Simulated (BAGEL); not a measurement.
# CH2FN (SMILES [H]/N=C/F): PBE0/def2-TZVP (density fitting with qzvpp-jkfit)

What is the energy change on altering one bond length of CH2FN at PBE0/def2-TZVP (density fitting with qzvpp-jkfit)? 

The calculation is run with BAGEL 1.2.2.

21 further runs of the same task are left out: 21 set aside as unsound or not needed.

## (1) The structure to begin with

CH2FN: 5 atoms, total charge 0, spin state singlet. As SMILES, `[H]/N=C/F`. Geometry: relaxed at PBE0-D4/def2-TZVP.

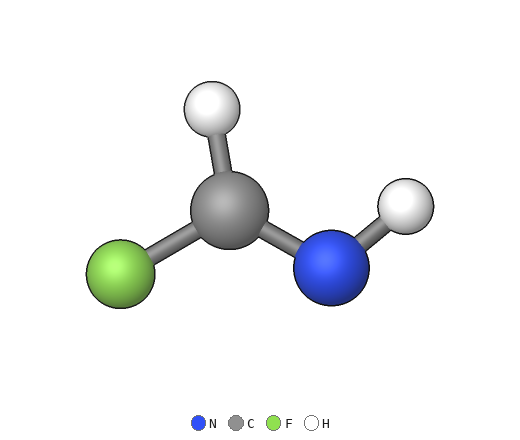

Viewed from a chosen angle; nitrogen blue, carbon grey, fluorine green, hydrogen white.

## (2) The energy at PBE0/def2-TZVP (density fitting with qzvpp-jkfit)

Input file calc.json:

```json
{ "bagel" : [

{
  "title" : "molecule",
  "basis" : "def2-tzvp.json",
  "df_basis" : "qzvpp-jkfit",
  "angstrom" : "true",
  "geometry" : [
    { "atom" : "N", "xyz" : [   -0.719900,   -0.454400,   -0.439800 ] },
    { "atom" : "C", "xyz" : [    0.296500,   -0.034500,    0.137300 ] },
    { "atom" : "F", "xyz" : [    1.242400,   -0.884800,    0.520800 ] },
    { "atom" : "H", "xyz" : [   -1.343900,    0.314100,   -0.667300 ] },
    { "atom" : "H", "xyz" : [    0.574800,    0.986000,    0.407600 ] }
  ]
},
{ "title" : "ks", "xc_func" : "pbe0" },
{ "title" : "print", "file" : "orbitals.molden", "orbitals" : "true" }

]}
```

The basis set def2-TZVP is read from a file made from the Basis Set Exchange's data (not shown).

Command:

```
$ BAGEL_NUM_THREADS=1 BAGEL calc.json > calc.out
```

Log:

```text
* using 1 threads per process

  ===============================================================
  ===============================================================

  *** Geometry ***

  { "atom" : "N", "xyz" : [     -1.360414,     -0.858692,     -0.831102 ] },
  { "atom" : "C", "xyz" : [      0.560304,     -0.065196,      0.259459 ] },
  { "atom" : "F", "xyz" : [      2.347796,     -1.672030,      0.984169 ] },
  { "atom" : "H", "xyz" : [     -2.539603,      0.593563,     -1.261014 ] },
  { "atom" : "H", "xyz" : [      1.086215,      1.863270,      0.770252 ] },

  Number of auxiliary basis functions:      265

  Since a DF basis is specified, we compute 2- and 3-index integrals:
    o Being stored without compression. Storage requirement is 0.023 GB

  Number of basis functions:      105
  Number of electrons      :       24

    * METHOD: MOLECULE                             0.10

  *** Kohn-Sham DFT ***

    * Removing 7553 points whose weight is below 1.00e-10
    * Grid points: 66977

  === Nuclear Repulsion ===
    68.5575689908

       - DIIS with orbital gradients will be used.

  === KS iteration (pbe0 / def2-tzvp.json) ===
      0       -167.03410695          0.18494987           0.27
      1       -157.71982681          0.14787784           0.21
      2       -159.57922255          0.25943863           0.28
      3       -183.13579018          0.15167374           0.30
      4       -190.31384942          0.09093585           0.22
      5       -190.92084718          0.08991578           0.21
      6       -192.79075773          0.05166050           0.23
      7       -193.61642794          0.02070867           0.23
      8       -193.75415387          0.00397285           0.26
      9       -193.75821533          0.00203779           0.26
     10       -193.75936757          0.00021252           0.25
     11       -193.75937855          0.00009362           0.24
     12       -193.75937977          0.00006944           0.24
     13       -193.75938115          0.00000274           0.25
     14       -193.75938115          0.00000060           0.24
     15       -193.75938115          0.00000022           0.27
     16       -193.75938115          0.00000019           0.24
     17       -193.75938115          0.00000002           0.25
     18       -193.75938115          0.00000001           0.23
     19       -193.75938115          0.00000000           0.25
    * SCF iteration converged.

    * Permanent dipole moment:
           (    0.111041,    -1.097054,    -0.078369) a.u.

    * METHOD: KS                                   5.30

    * METHOD: PRINT                                0.01

  ===============================================================
```

Run time: 6 s. Hardware: 1 thread of Intel Xeon 6975P-C (Granite Rapids), shared host; peak memory 0.32 GiB.

## (3) The distorted shape at the same level

Input file calc.json:

```json
{ "bagel": [

{
  "title": "molecule",
  "basis": "def2-tzvp.json",
  "df_basis": "qzvpp-jkfit",
  "angstrom": true,
  "geometry": [
    { "atom": "N", "xyz": [      -1.939596,      -0.958287,      -1.132329 ] },
    { "atom": "C", "xyz": [       0.296500,      -0.034500,       0.137300 ] },
    { "atom": "F", "xyz": [       1.242400,      -0.884800,       0.520800 ] },
    { "atom": "H", "xyz": [      -2.563596,      -0.189787,      -1.359829 ] },
    { "atom": "H", "xyz": [       0.574800,       0.986000,       0.407600 ] }
  ]
},

{
  "title": "ks",
  "xc_func": "pbe0"
},

{
  "title": "print",
  "file": "orbitals.molden",
  "orbitals": true
}

]}
```

The basis set def2-TZVP is read from a file made from the Basis Set Exchange's data (not shown).

Command:

```
$ BAGEL_NUM_THREADS=1 BAGEL calc.json > calc.out
```

Log:

```text
* using 1 threads per process

  ===============================================================
  ===============================================================

  *** Geometry ***

  { "atom" : "N", "xyz" : [     -3.665305,     -1.810900,     -2.139792 ] },
  { "atom" : "C", "xyz" : [      0.560304,     -0.065196,      0.259459 ] },
  { "atom" : "F", "xyz" : [      2.347796,     -1.672030,      0.984169 ] },
  { "atom" : "H", "xyz" : [     -4.844494,     -0.358645,     -2.569704 ] },
  { "atom" : "H", "xyz" : [      1.086215,      1.863270,      0.770252 ] },

  Number of auxiliary basis functions:      265

  Since a DF basis is specified, we compute 2- and 3-index integrals:
    o Being stored without compression. Storage requirement is 0.023 GB

  Number of basis functions:      105
  Number of electrons      :       24

    * METHOD: MOLECULE                             0.10

  *** Kohn-Sham DFT ***

    * Removing 5868 points whose weight is below 1.00e-10
    * Grid points: 68662

  === Nuclear Repulsion ===
    51.1667725106

       - DIIS with orbital gradients will be used.

  === KS iteration (pbe0 / def2-tzvp.json) ===
      0       -161.72882012          0.16556489           0.22
      1       -133.11573604          0.12420016           0.21
      2       -154.30404998          0.20367640           0.19
      3       -168.87933959          0.12254305           0.30
      4       -178.24913407          0.10744006           0.25
      5       -185.83028119          0.07436591           0.24
      6       -191.92660124          0.04800658           0.25
      7       -173.75066444          0.13717892           0.24
      8       -192.39605965          0.04058141           0.25
      9       -191.75395817          0.04289711           0.25
     10       -192.83555551          0.03149117           0.27
     11       -192.77240315          0.03386236           0.25
     12       -193.06015172          0.02742552           0.21
     13       -192.70963788          0.03511863           0.22
     14       -192.86098014          0.03212061           0.25
     15       -193.40206427          0.00782434           0.25
     16       -193.40804263          0.00560712           0.24
     17       -193.42520371          0.00054910           0.22
     18       -193.42545201          0.00024447           0.23
     19       -193.42550172          0.00013628           0.21
     20       -193.42552402          0.00004000           0.20
     21       -193.42552738          0.00003009           0.19
     22       -193.42552836          0.00000919           0.19
     23       -193.42552837          0.00000432           0.21
     24       -193.42552839          0.00000208           0.23
     25       -193.42552839          0.00000266           0.20
     26       -193.42552839          0.00000040           0.20
     27       -193.42552839          0.00000015           0.19
     28       -193.42552839          0.00000004           0.21
     29       -193.42552839          0.00000001           0.19
    * SCF iteration converged.

    * Permanent dipole moment:
           (   -0.601603,    -1.110927,    -0.448336) a.u.

    * METHOD: KS                                   7.07

    * METHOD: PRINT                                0.01

  ===============================================================
```

Wall time 7.8 s (1 thread of Intel Xeon 6975P-C (Granite Rapids), shared host); peak memory 0.33 GiB.

## (4) Results

Level: PBE0/def2-TZVP (density fitting with qzvpp-jkfit).

| quantity | value |
| --- | --- |
| first shape: total energy | -193.75938 Eh |
| first shape: dipole moment | 2.81 D |
| first shape: HOMO energy | -8.80 eV |
| first shape: LUMO energy | -0.15 eV |
| first shape: HOMO–LUMO gap | 8.65 eV |
| distorted shape: total energy | -193.42553 Eh |
| distorted shape: dipole moment | 3.41 D |
| distorted shape: HOMO energy | -6.36 eV |
| distorted shape: LUMO energy | -3.67 eV |
| distorted shape: HOMO–LUMO gap | 2.69 eV |
| energy change with the N1–C2 bond stretched from 1.242 to 2.732 Å | 9.085 eV |

What this shows: One bond (distorted shape) is far stretched, which a spin-restricted single reference describes badly; a broken-symmetry solution may lie lower. With the N1–C2 bond stretched from 1.242 to 2.732 Å the energy rises by 9.08 eV (209 kcal/mol). A restricted reference can't describe the breaking bond well at this length.
